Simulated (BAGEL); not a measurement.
# singlet [C2H4F2S]2+: levels of theory compared

Wanted: a comparison of 6 runs (HF/3-21G, HF/cc-pVDZ, B3LYP/6-31G*, B3LYP/cc-pVDZ, PBE0/cc-pVDZ, RI-MP2/cc-pVDZ) of singlet [C2H4F2S]2+. 

The calculation is run with BAGEL 1.2.2.

1 further run of the same task is left out (set aside as unsound or not needed).

## Step 1: The system as given

[C2H4F2S]2+: 9 atoms, total charge +2, spin state singlet. SMILES of the parent species: `FC[S+]CF`. The coordinates come from a GFN2-xTB relaxation. This is one conformer, not always the lowest. That shape belongs to the parent species and isn't relaxed for this state.

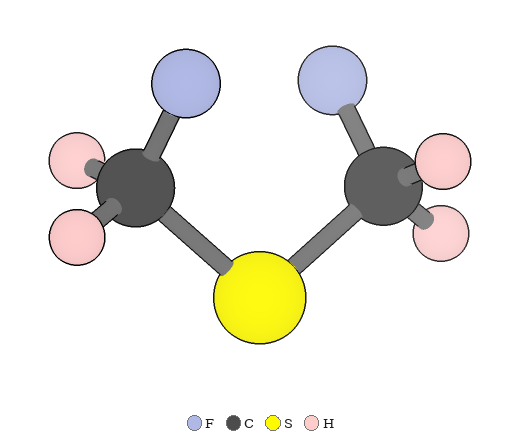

Viewed from a chosen angle; fluorine light blue, carbon dark grey, sulfur yellow, hydrogen pink.

## Step 2: A single-point energy at HF/3-21G (density fitting with qzvpp-jkfit) (run 1)

calc.json

```json
{ "bagel" : [

{
  "title" : "molecule",
  "basis" : "3-21g",
  "df_basis" : "qzvpp-jkfit",
  "angstrom" : true,
  "geometry" : [
    { "atom" : "F", "xyz" : [   -0.203600,    0.259570,   -1.634880 ] },
    { "atom" : "C", "xyz" : [    0.934590,    0.437860,   -0.963110 ] },
    { "atom" : "S", "xyz" : [    0.938310,   -0.537130,    0.584340 ] },
    { "atom" : "C", "xyz" : [   -0.836200,   -0.493940,    1.024090 ] },
    { "atom" : "F", "xyz" : [   -1.389590,    0.662740,    0.656920 ] },
    { "atom" : "H", "xyz" : [    1.044980,    1.507810,   -0.720500 ] },
    { "atom" : "H", "xyz" : [    1.782440,    0.096600,   -1.573850 ] },
    { "atom" : "H", "xyz" : [   -1.357280,   -1.320050,    0.512350 ] },
    { "atom" : "H", "xyz" : [   -0.913650,   -0.613460,    2.114640 ] }
  ]
},
{
  "title" : "hf",
  "charge" : 2
},
{
  "title" : "print",
  "file" : "orbitals.molden",
  "orbitals" : true
}

]}
```

On the command line:

```sh
$ BAGEL_NUM_THREADS=1 BAGEL calc.json > calc.out
```

The log of the run:

```text
* using 1 threads per process

  ===============================================================
  ===============================================================

  *** Geometry ***

  { "atom" : "F", "xyz" : [     -0.384748,      0.490516,     -3.089475 ] },
  { "atom" : "C", "xyz" : [      1.766119,      0.827435,     -1.820014 ] },
  { "atom" : "S", "xyz" : [      1.773149,     -1.015029,      1.104243 ] },
[... 5 lines of this table left out ...]
  { "atom" : "H", "xyz" : [     -1.726548,     -1.159271,      3.996090 ] },

  Number of auxiliary basis functions:      504

  Since a DF basis is specified, we compute 2- and 3-index integrals:
    o Being stored without compression. Storage requirement is 0.013 GB

  Number of basis functions:       57
  Number of electrons      :       50

    * METHOD: MOLECULE                             0.27

  *** RHF ***

  === Nuclear Repulsion ===
   245.4554592540

      * DIIS with orbital gradients will be used.

  === RHF iteration (3-21g) ===
      0       -669.67433587          0.02703367           0.06
      1       -669.80917340          0.02141694           0.05
      2       -669.93386990          0.00370469           0.05
[... 17 lines of this table left out ...]
     20       -669.94326173          0.00000001           0.05
    * SCF iteration converged.

    * Permanent dipole moment:
           (   -2.120329,     1.223300,    -1.300397) a.u.

    * METHOD: HF                                   1.26

    * METHOD: PRINT                                0.01

  ===============================================================
```

It took 1.8 s on 1 thread of Intel Xeon Platinum 8259CL at 2.50GHz (Skylake/Cascade Lake), shared host; peak memory 0.094 GiB.

## Step 3: The energy at HF/cc-pVDZ (density fitting with qzvpp-jkfit) (run 2)

input.json

```json
{ "bagel" : [

{
  "title" : "molecule",
  "basis" : "cc-pvdz.json",
  "df_basis" : "qzvpp-jkfit",
  "angstrom" : true,
  "geometry" : [
    { "atom" : "F", "xyz" : [   -0.203600,    0.259570,   -1.634880 ] },
    { "atom" : "C", "xyz" : [    0.934590,    0.437860,   -0.963110 ] },
    { "atom" : "S", "xyz" : [    0.938310,   -0.537130,    0.584340 ] },
    { "atom" : "C", "xyz" : [   -0.836200,   -0.493940,    1.024090 ] },
    { "atom" : "F", "xyz" : [   -1.389590,    0.662740,    0.656920 ] },
    { "atom" : "H", "xyz" : [    1.044980,    1.507810,   -0.720500 ] },
    { "atom" : "H", "xyz" : [    1.782440,    0.096600,   -1.573850 ] },
    { "atom" : "H", "xyz" : [   -1.357280,   -1.320050,    0.512350 ] },
    { "atom" : "H", "xyz" : [   -0.913650,   -0.613460,    2.114640 ] }
  ]
},
{ "title" : "hf", "charge" : 2 },
{ "title" : "print", "file" : "orbitals.molden", "orbitals" : true }

]}
```

The basis set cc-pVDZ is read from a file made from the Basis Set Exchange's data (not shown).

On the command line:

```sh
$ BAGEL_NUM_THREADS=1 BAGEL input.json > input.out
```

The log of the run:

```text
* using 1 threads per process

  ===============================================================
  ===============================================================

  *** Geometry ***

  { "atom" : "F", "xyz" : [     -0.384748,      0.490516,     -3.089475 ] },
  { "atom" : "C", "xyz" : [      1.766119,      0.827435,     -1.820014 ] },
  { "atom" : "S", "xyz" : [      1.773149,     -1.015029,      1.104243 ] },
[... 5 lines of this table left out ...]
  { "atom" : "H", "xyz" : [     -1.726548,     -1.159271,      3.996090 ] },

  Number of auxiliary basis functions:      504

  Since a DF basis is specified, we compute 2- and 3-index integrals:
    o Being stored without compression. Storage requirement is 0.036 GB

  Number of basis functions:       94
  Number of electrons      :       50

    * METHOD: MOLECULE                             0.39

  *** RHF ***

  === Nuclear Repulsion ===
   245.4554592540

      * DIIS with orbital gradients will be used.

  === RHF iteration (cc-pvdz.json) ===
      0       -673.12365555          0.01891790           0.10
      1       -673.22201999          0.01605145           0.10
      2       -673.45569009          0.00262766           0.10
[... 15 lines of this table left out ...]
     18       -673.46881781          0.00000001           0.09
    * SCF iteration converged.

    * Permanent dipole moment:
           (   -2.095658,     1.208804,    -1.286422) a.u.

    * METHOD: HF                                   2.09

    * METHOD: PRINT                                0.02

  ===============================================================
```

Wall time 2.8 s (1 thread of Intel Xeon Platinum 8259CL at 2.50GHz (Skylake/Cascade Lake), shared host); peak memory 0.14 GiB.

## Step 4: A single-point energy at B3LYP/6-31G(d) (density fitting with qzvpp-jkfit, spherical functions) (run 3)

Changes to input.json since step 3:

```diff
@@ -4,3 +4,3 @@
   "title" : "molecule",
-  "basis" : "cc-pvdz.json",
+  "basis" : "6-31gs.json",
   "df_basis" : "qzvpp-jkfit",
@@ -19,3 +19,3 @@
 },
-{ "title" : "hf", "charge" : 2 },
+{ "title" : "ks", "xc_func" : "b3lyp", "charge" : 2 },
 { "title" : "print", "file" : "orbitals.molden", "orbitals" : true }
```

The basis set 6-31G* is read from a file made from the Basis Set Exchange's data (not shown).

On the command line:

```sh
$ BAGEL_NUM_THREADS=1 BAGEL input.json > input.out
```

The log of the run:

```text
* using 1 threads per process

  ===============================================================
  ===============================================================

  *** Geometry ***

  { "atom" : "F", "xyz" : [     -0.384748,      0.490516,     -3.089475 ] },
  { "atom" : "C", "xyz" : [      1.766119,      0.827435,     -1.820014 ] },
  { "atom" : "S", "xyz" : [      1.773149,     -1.015029,      1.104243 ] },
[... 5 lines of this table left out ...]
  { "atom" : "H", "xyz" : [     -1.726548,     -1.159271,      3.996090 ] },

  Number of auxiliary basis functions:      504

  Since a DF basis is specified, we compute 2- and 3-index integrals:
    o Being stored without compression. Storage requirement is 0.027 GB

  Number of basis functions:       82
  Number of electrons      :       50

    * METHOD: MOLECULE                             0.38

  *** Kohn-Sham DFT ***

    * Removing 17468 points whose weight is below 1.00e-10
    * Grid points: 116686

  === Nuclear Repulsion ===
   245.4554592540

       - DIIS with orbital gradients will be used.

  === KS iteration (b3lyp / 6-31gs.json) ===
      0       -648.49538423          0.13265828           0.53
      1       -629.07394379          0.21809319           0.70
      2       -625.22208808          0.18917374           0.51
[... 24 lines of this table left out ...]
     27       -675.46831988          0.00000001           0.49
    * SCF iteration converged.

    * Permanent dipole moment:
           (   -1.370233,     0.792052,    -0.837059) a.u.

    * METHOD: KS                                  15.09

    * METHOD: PRINT                                0.01

  ===============================================================
```

Run time: 16 s. Hardware: 1 thread of Intel Xeon Platinum 8259CL at 2.50GHz (Skylake/Cascade Lake), shared host; peak memory 0.47 GiB.

Runs 4 to 5 aren't shown in full; the table further down has their settings and results.

## Step 5: The energy at RI-MP2/cc-pVDZ (density fitting with qzvpp-jkfit) (run 6)

job.json

```json
{ "bagel" : [

{
  "title" : "molecule",
  "basis" : "cc-pvdz.json",
  "df_basis" : "qzvpp-jkfit",
  "angstrom" : true,
  "geometry" : [
    { "atom" : "F", "xyz" : [   -0.203600,    0.259570,   -1.634880 ] },
    { "atom" : "C", "xyz" : [    0.934590,    0.437860,   -0.963110 ] },
    { "atom" : "S", "xyz" : [    0.938310,   -0.537130,    0.584340 ] },
    { "atom" : "C", "xyz" : [   -0.836200,   -0.493940,    1.024090 ] },
    { "atom" : "F", "xyz" : [   -1.389590,    0.662740,    0.656920 ] },
    { "atom" : "H", "xyz" : [    1.044980,    1.507810,   -0.720500 ] },
    { "atom" : "H", "xyz" : [    1.782440,    0.096600,   -1.573850 ] },
    { "atom" : "H", "xyz" : [   -1.357280,   -1.320050,    0.512350 ] },
    { "atom" : "H", "xyz" : [   -0.913650,   -0.613460,    2.114640 ] }
  ]
},
{
  "title" : "hf",
  "charge" : 2
},
{
  "title" : "mp2",
  "charge" : 2,
  "ncore" : 9
}

]}
```

The basis set cc-pVDZ is read from a file made from the Basis Set Exchange's data (not shown).

On the command line:

```sh
$ BAGEL_NUM_THREADS=1 BAGEL job.json > job.out
```

The log of the run:

```text
* using 1 threads per process

  ===============================================================
  ===============================================================

  *** Geometry ***

  { "atom" : "F", "xyz" : [     -0.384748,      0.490516,     -3.089475 ] },
  { "atom" : "C", "xyz" : [      1.766119,      0.827435,     -1.820014 ] },
  { "atom" : "S", "xyz" : [      1.773149,     -1.015029,      1.104243 ] },
[... 5 lines of this table left out ...]
  { "atom" : "H", "xyz" : [     -1.726548,     -1.159271,      3.996090 ] },

[... 23 lines left out ...]
    * SCF iteration converged.
[... 1 line left out ...]
    * Permanent dipole moment:
[... 2 lines left out ...]
    * METHOD: HF                                   2.05

  *** RHF ***

  === Nuclear Repulsion ===
   245.4554592540

      * DIIS with orbital gradients will be used.

  === RHF iteration (cc-pvdz.json) ===
      0       -673.46881781          0.00000000           0.09
    * SCF iteration converged.

    * Permanent dipole moment:
           (   -2.095657,     1.208804,    -1.286421) a.u.

  === DF-MP2 calculation ===

    * freezing 9 orbitals
    * 3-index integral transformation done
    * assembly done

      MP2 correlation energy:   -0.7624421558      0.08

      MP2 total energy:       -674.2312599613

    * METHOD: MP2                                  0.29

  ===============================================================
```

It took 3 s on 1 thread of Intel Xeon Platinum 8259CL at 2.50GHz (Skylake/Cascade Lake), shared host; peak memory 0.14 GiB.

## Step 6: The series

```
run                                                                 level  frozen core orbitals  energy (Eh)  HOMO energy (eV)  LUMO energy (eV)  HOMO–LUMO gap (eV)  wall time
  1                           HF/3-21G (density fitting with qzvpp-jkfit)                     –  -669.943262            -26.49            -17.17                9.32      1.8 s
  2                         HF/cc-pVDZ (density fitting with qzvpp-jkfit)                     –  -673.468818            -26.53            -16.83                9.70      2.8 s
  3  B3LYP/6-31G* (density fitting with qzvpp-jkfit, spherical functions)                     –  -675.468320            -22.04            -19.73                2.31       16 s
  4                      B3LYP/cc-pVDZ (density fitting with qzvpp-jkfit)                     –  -675.510117            -22.09            -19.75                2.34       21 s
  5                       PBE0/cc-pVDZ (density fitting with qzvpp-jkfit)                     –  -675.071106            -22.37            -19.65                2.72       19 s
  6                     RI-MP2/cc-pVDZ (density fitting with qzvpp-jkfit)                     9  -674.231260                 –                 –                   –        3 s
```

## Step 7: Outcome

| quantity | value |
| --- | --- |
| run 6: total energy | -674.23126 Eh |
| run 6: correlation energy (9 core orbitals frozen) | -762.4 mEh |

In words: Over runs 1, 2, 3, 4, 5 the HOMO–LUMO gap runs from 2.31 eV (B3LYP/6-31G*) to 9.70 eV (HF/cc-pVDZ). The two ends differ in method and basis. Totals of different functionals can't be ranked against each other. All runs together took 63 s, the longest 21 s.
